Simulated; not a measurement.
# Calculations on C18Se

### Relaxation

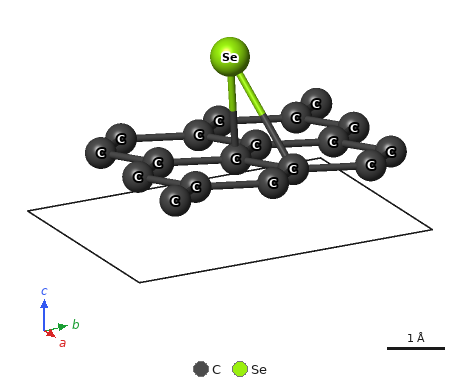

This is the input geometry for a relaxation of a slab of composition C₁₈Se. The picture is a ball-and-stick view of the cell of the calculation, outlined in the plane, without the vacuum (origin shifted), seen slightly off an axis.

It is Se on graphene monolayer, set down by a guess. The run was meant to prepare an end point of a later path (adatom hop) calculation, from a guessed geometry; whether the relaxed structure still is that end point isn't judged here.

Method: DFT PBEsol, scalar-relativistic, plane waves, PAW.

Input
```yaml
crystal:
  lattice:
    - [7.398, 0.0, 0.0]
    - [-3.699, 6.406856, 0.0]
    - [0.0, 0.0, 11.0]
  atoms:
    - { symbol: C, position: [0.0, 0.0, 0.0909091] }
    - { symbol: C, position: [0.2222222, 0.1111111, 0.0909091] }
    - { symbol: C, position: [0.0, 0.3333333, 0.0909091] }
    - { symbol: C, position: [0.2222222, 0.4444444, 0.0909091] }
    - { symbol: C, position: [0.0, 0.6666667, 0.0909091] }
    - { symbol: C, position: [0.2222222, 0.7777778, 0.0909091] }
    - { symbol: C, position: [0.3333333, 0.0, 0.0909091] }
    - { symbol: C, position: [0.5555556, 0.1111111, 0.0909091] }
    - { symbol: C, position: [0.3333333, 0.3333333, 0.0909091] }
    - { symbol: C, position: [0.5555556, 0.4444444, 0.0909091] }
    - { symbol: C, position: [0.3333333, 0.6666667, 0.0909091] }
    - { symbol: C, position: [0.5555556, 0.7777778, 0.0909091] }
    - { symbol: C, position: [0.6666667, 0.0, 0.0909091] }
    - { symbol: C, position: [0.8888889, 0.1111111, 0.0909091] }
    - { symbol: C, position: [0.6666667, 0.3333333, 0.0909091] }
    - { symbol: C, position: [0.8888889, 0.4444444, 0.0909091] }
    - { symbol: C, position: [0.6666667, 0.6666667, 0.0909091] }
    - { symbol: C, position: [0.8888889, 0.7777778, 0.0909091] }
    - { symbol: Se, position: [0.048417, 0.2950149, 0.2672727] }
basis:
  ecutwfc: 420.0
kpoints:
  mp_grid: { grid: [2, 2, 1] }
hamiltonian:
  xc: pbesol
scf:
  occupations: { method: gaussian, width: 0.02 }
  lower_state_search: "off"
relax:
  f_tol: 0.03
  max_steps: 60
  adjacent_minimum: "off"
```

Launched with:
```bash
dft run input.yaml --threads 1 --pin off --max-ram 3072MiB --backend cpu --events-out ev --progress --plain --runs-dir out
```

**Where does the relaxation end?**

The atom that moves furthest relative to the structure's centre is Se19 (0.64 Å at 66° to the normal (+c side)). Largest moves by element: Se 0.64 Å, C 0.24 Å. The cell stays as it was. Near-neighbour distances that change, for instance: C14–Se19 2.324 → 2.907 Å, C4–Se19 2.284 → 2.098 Å, C3–Se19 2.018 → 2.099 Å, C3–C4 1.424 → 1.471 Å. Among the angles between lasting bonds that change: C14–C3–Se19 83.0° → 108.3°, C9–C4–Se19 93.9° → 108.3°, C4–C3–Se19 81.2° → 69.5°. The energy falls by 1.063 eV per cell of the calculation in 8 accepted moves (9 points after the start). Largest force component: 3 eV/Å at the start, 0.017 eV/Å at the end. The line search rejected the trial step at point 7 of the run, counted from 0.

The structure at the end:

```xyz
19
Lattice="7.3980 0.0000 0.0000 -3.6990 6.4069 0.0000 0.0000 0.0000 11.0000" Properties=species:S:1:pos:R:3 pbc="T T T"
C     3.6812    6.3734    0.9303
C     1.2342    0.6893    0.9307
C     6.1384    2.0922    1.2371
C     0.0142    2.8275    1.2375
C     4.9184    4.2305    0.9320
C    -1.2276    4.9534    0.9325
C    -1.2300    6.3805    0.9053
C     3.6927    0.6801    0.9465
C     1.2456    2.0842    1.0068
C     2.4656    2.8117    0.9513
C    -0.0137    4.2660    1.0081
C     1.2257    4.9588    0.9512
C     1.2275    6.3681    0.9503
C     6.1665    0.6540    1.0066
C     3.6869    2.1086    0.9508
C     4.9068    2.8355    1.0075
C     2.4600    4.2398    0.9474
C     3.6836    4.9462    0.9051
Se   -0.6211    2.4587    3.2028
```

The end point in the same view:

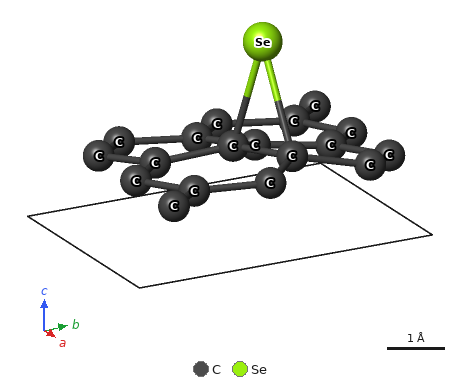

Limits of the set-up: the periodic images lie only 7.4 Å apart, so the values are limited by the cell's size.

### Relaxation

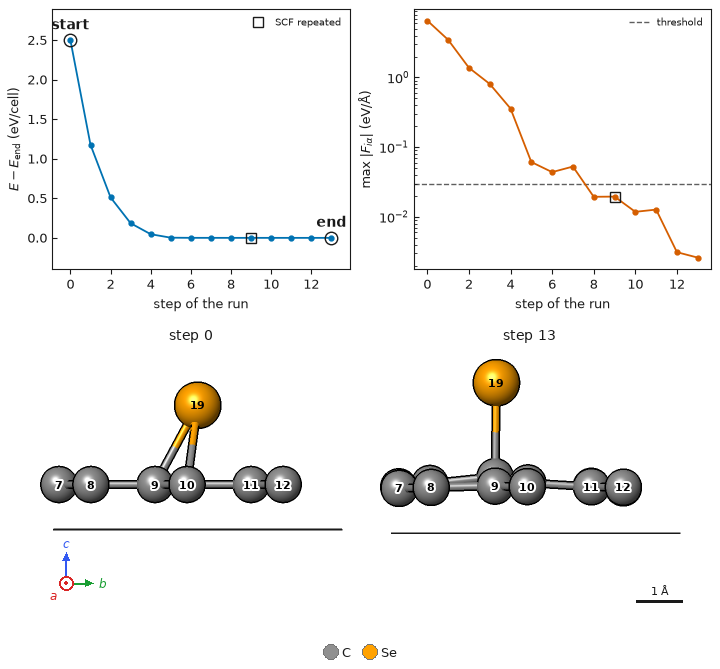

First and last geometry of a relaxation of a slab of composition C$_{18}$Se, with the history of the run. A ball-and-stick model of the cell of the calculation, outlined in the plane, without the vacuum (origin shifted), seen along the a axis.

It is Se on graphene monolayer, set down by a guess. The run was meant to prepare an end point of a later path (adatom hop) calculation, from a guessed geometry; whether the relaxed structure still is that end point isn't judged here.

Level of theory: DFT PBEsol, scalar-relativistic, plane waves, PAW. Set-up: plane-wave cutoff 420 eV; k-point mesh 2 × 2 × 1; occupations gaussian; smearing width 0.02 eV; no spin polarisation; atoms relaxed in a fixed cell; force threshold 0.03 eV/Å; at most 60 steps.

**What do the curves and the structures tell?**

It converged. The energy falls by 2.497 eV per cell of the calculation in 12 accepted moves (13 points after the start). Largest force component: 6.6 eV/Å at the start, 0.0026 eV/Å at the end. 1 step only repeated the SCF at the same geometry. The largest move relative to the structure's centre is that of the Se atom, 1.01 Å at 60° to the normal (+c side). Largest moves by element: Se 1.01 Å, C 0.18 Å. The cell stays as it was. Near-neighbour distances that change, for instance: C–Se 2.589 → 3.661 Å, C–Se 2.455 → 3.366 Å, C–Se 2.162 → 2.648 Å, C–Se 2.000 → 2.087 Å. Bond angles that change, for instance: C–C–Se 118.3° → 96.8°, C–C–Se 76.3° → 95.1°. Cost: 68 s on 1 thread of Arm Neoverse V1, with other jobs on the host, peak memory 0.62 GiB.

```json
{"step": "0", "E − E(0), meV/atom": "0.00", "largest force component, eV/Å": "6.5512", "note": ""}
{"step": "1", "E − E(0), meV/atom": "-69.50", "largest force component, eV/Å": "3.4756", "note": ""}
{"step": "2", "E − E(0), meV/atom": "-104.52", "largest force component, eV/Å": "1.3794", "note": ""}
{"step": "3", "E − E(0), meV/atom": "-121.69", "largest force component, eV/Å": "0.8085", "note": ""}
{"step": "4", "E − E(0), meV/atom": "-128.99", "largest force component, eV/Å": "0.3585", "note": ""}
{"step": "5", "E − E(0), meV/atom": "-131.30", "largest force component, eV/Å": "0.0612", "note": ""}
{"step": "6", "E − E(0), meV/atom": "-131.40", "largest force component, eV/Å": "0.0438", "note": ""}
{"step": "7", "E − E(0), meV/atom": "-131.41", "largest force component, eV/Å": "0.0527", "note": ""}
{"step": "8", "E − E(0), meV/atom": "-131.42", "largest force component, eV/Å": "0.0194", "note": ""}
{"step": "9", "E − E(0), meV/atom": "-131.42", "largest force component, eV/Å": "0.0195", "note": "same geometry, SCF repeated"}
{"step": "10", "E − E(0), meV/atom": "-131.42", "largest force component, eV/Å": "0.0118", "note": ""}
{"step": "11", "E − E(0), meV/atom": "-131.42", "largest force component, eV/Å": "0.0127", "note": ""}
{"step": "12", "E − E(0), meV/atom": "-131.42", "largest force component, eV/Å": "0.0031", "note": ""}
{"step": "13", "E − E(0), meV/atom": "-131.42", "largest force component, eV/Å": "0.0026", "note": ""}
```

Limits of the set-up: the periodic images lie only 7.4 Å apart, so the values are limited by the cell's size.

### Path

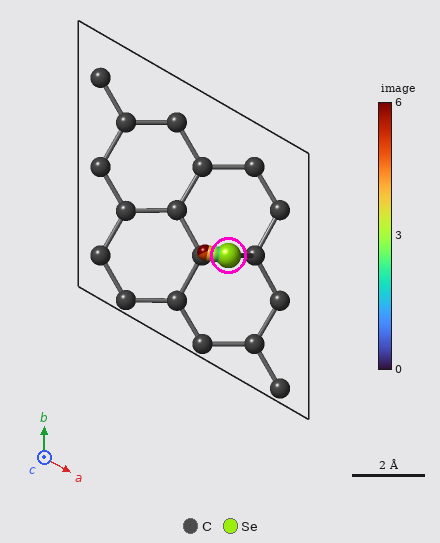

NEB run on Se on graphene monolayer (19 atoms in the cell). Images are numbered from 0 (start) to 6 (end). The start is drawn whole; smaller spheres mark the moving atoms (Se) in the later images, joined by lines and coloured by the number of the image. Style: ball-and-stick. Shown: the simulation cell, with the vacuum cut short (origin moved), along the c axis. The moving atom is ringed, with any periodic copies. Bonds to atoms that aren't drawn are left out.

These are results of an electronic-structure code, DFT PBEsol, scalar-relativistic, plane waves, PAW, not measurements. Settings: plane-wave cutoff 420 eV; k-point mesh 2 × 2 × 1; Gaussian smearing 0.02 eV; 5 movable images; climbing image; force threshold 0.03 eV/Å; iteration limit 48; spring constant 2.0 eV/Å²; starting path by image-dependent pair potential.

### Describe the path and its energy.

The Se atom travels furthest, 0.66 Å from end to end, on a straight line. No barrier shows: the energy is highest at the end, and the end lies 0.233 eV above the start. The band converged in 7 iterations. The largest component of the band force went from 0.5 to 0.025 eV/Å.

Limits of the set-up: the periodic images lie only 7.4 Å apart, so the values are limited by the cell's size.
